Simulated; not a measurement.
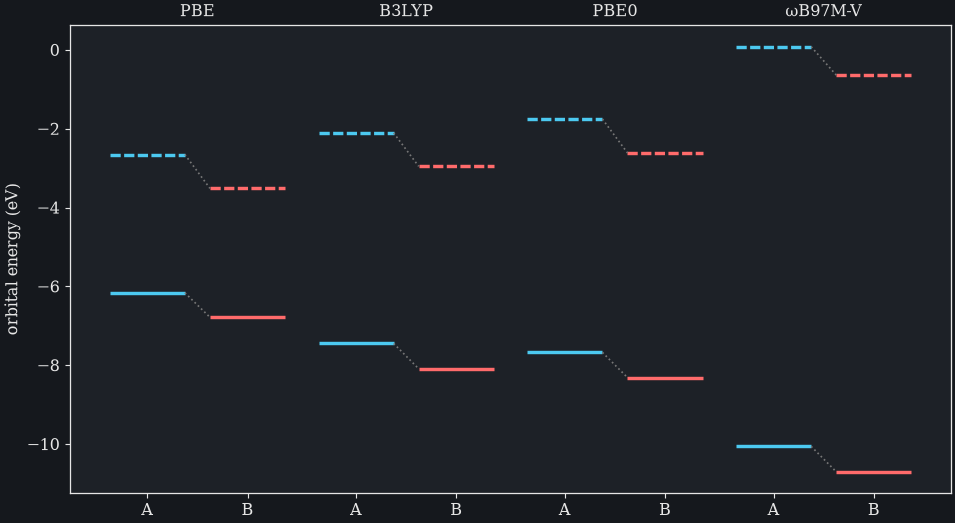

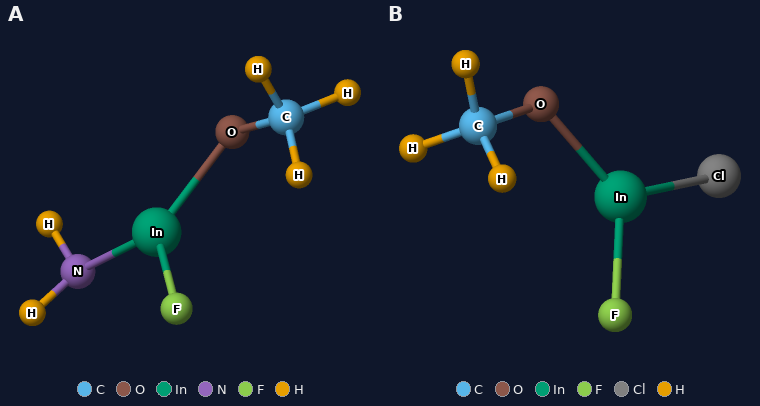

One change: A, CH₅FInNO (SMILES C[O][In]([NH2])[F]), becomes B, CH₃ClFInO (SMILES C[O][In]([F])[Cl]). NH₂ on In is replaced by Cl. HOMO (solid) and LUMO (dashed) computed in def2-TZVPP at PBE0-D4/def2-TZVP geometries, both minima by their frequencies, gas phase. Empty levels above zero depend strongly on the basis.

Q: What does the change do to HOMO and LUMO?

A: PBE: the HOMO falls by 0.62 eV, the LUMO falls by 0.86 eV, and the separation goes from 3.51 to 3.27 eV. B3LYP: the HOMO falls by 0.64 eV, the LUMO falls by 0.85 eV, and the separation goes from 5.34 to 5.14 eV. PBE0: the HOMO falls by 0.64 eV, the LUMO falls by 0.86 eV, and the separation goes from 5.92 to 5.70 eV. ωB97M-V: the HOMO falls by 0.64 eV, the LUMO falls by 0.72 eV, and the separation goes from 10.14 to 10.06 eV.

Q: Do the functionals agree on the effect?

A: They agree on the direction for both levels; the HOMO shift lies between −0.64 and −0.62 eV and the LUMO shift between −0.86 and −0.72 eV, while the separations themselves differ by up to 6.8 eV between functionals.

Note: core potentials past krypton; spin-orbit coupling is left out, and with In it can shift these values; one conformer of each flexible molecule.
